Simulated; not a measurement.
# Se adsorbed on Al: density of states

Se on a (111) slab of Al, 4 metal layers, one Se atom per 2 × 2 cell, in a hollow between three metal atoms. Calculated with the PBE functional (a plane-wave cutoff of 420 eV and 12 × 12 × 1 k-points). Curves are smoothed (Gaussian, σ = 0.15 eV).

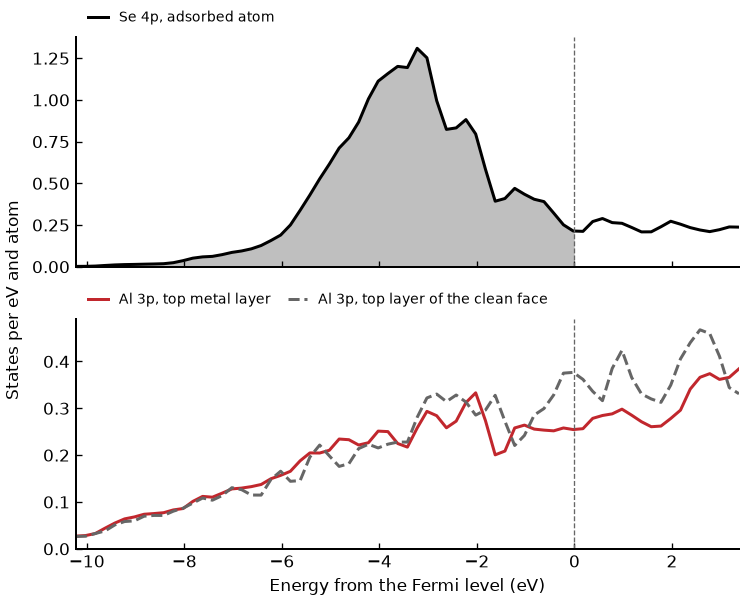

The filled Se 4p states hold 4.4 electrons and peak at −3.2 eV. The work function is 4.43 eV, against 4.02 eV for the clean face.

Measured cost of the runs behind these results (PBE, cutoff 420 eV), all on 4 threads of Arm Neoverse V2, shared host:

| run | formula | atoms | k-mesh | wall time |
| --- | --- | --- | --- | --- |
| relaxation of atoms and DOS | Al | 4 | 18×18×1 | 5.3 s |
| SCF, states at listed k-points, fields at the nuclei and DOS | Al16Se | 17 | 12×12×1 | 57 s |
